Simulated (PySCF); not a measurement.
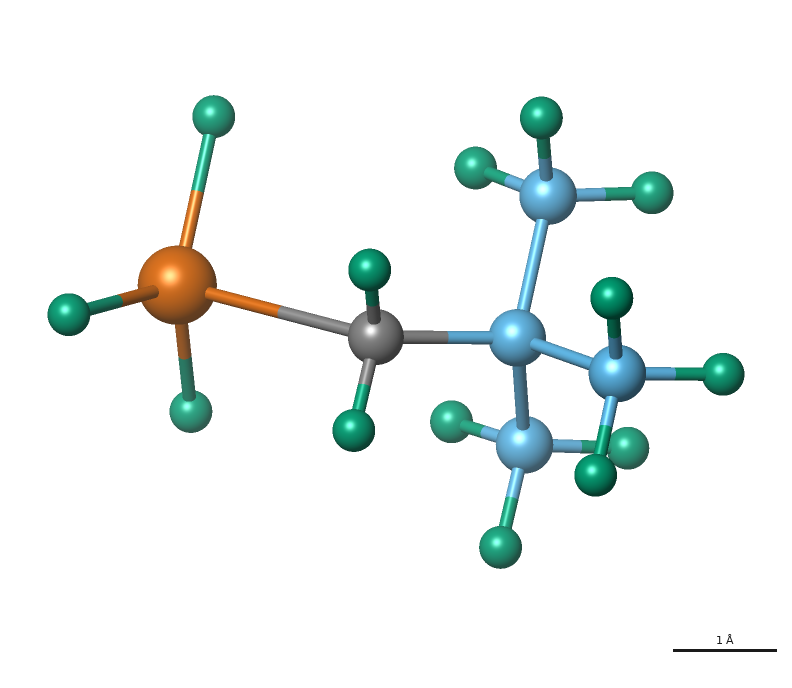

Source: calculation with PySCF.

The picture shows a molecular structure as a ball-and-stick model. Every bond is drawn as one stick, whatever its order. Colours: indium orange, nitrogen grey, carbon blue, hydrogen teal.

### Which formula does it have?

C₄H₁₄InN, 20 atoms: 4 carbon, 14 hydrogen, 1 indium and 1 nitrogen.

### How many bonds of each kind are drawn?

9 C–H, 3 C–C, 3 In–H, 2 N–H, 1 In–N, 1 C–N. Sticks follow a distance rule.

Cost: the PBE0-D3(BJ)/def2-SVP geometry optimisation behind this (20 atoms in its input) took 1.8 min (wall time) on one thread of Arm Neoverse V1, with a peak memory of 0.72 GiB. The host was shared, so the time is rough.
